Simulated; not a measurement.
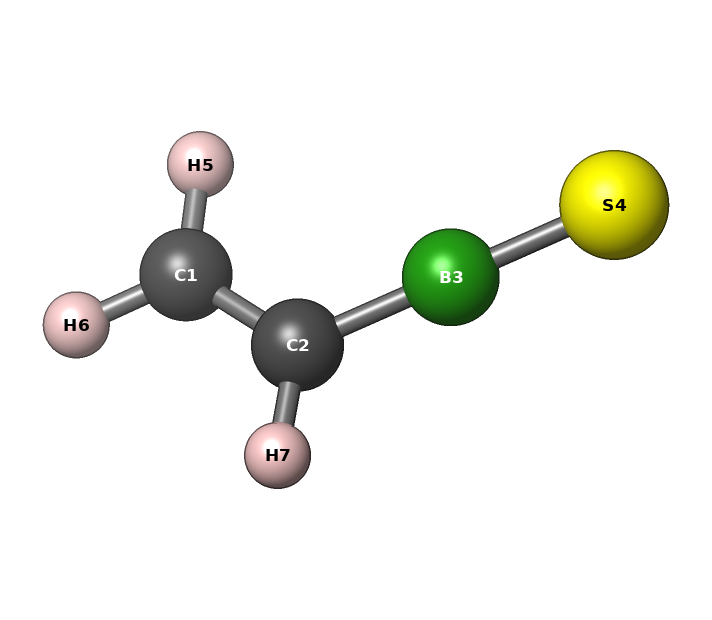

The atoms are numbered. The geometry was computed by an optimisation with PBE0-D4/def2-TZVP. No frequency run is at hand to confirm it as a minimum.

**How are the neighbours of atom 2 arranged?**

C2 has 3 neighbours (C1 at 1.33, B3 at 1.51, H7 at 1.09 Å); the arrangement is trigonal planar.

**What is the geometry at C1?**

C1 has 3 neighbours (C2 at 1.33, H5 at 1.08, H6 at 1.09 Å); the arrangement is trigonal planar.

**How are the neighbours of atom 3 arranged?**

B3 has 2 neighbours (C2 at 1.51, S4 at 1.61 Å); the arrangement is linear.

Time and hardware: the PBE0-D4/def2-TZVP run behind this (7 atoms in its input) needed 20 s of wall time on 2 threads of AMD EPYC 7R43. The host was shared, so the time is rough. The program was a development build.
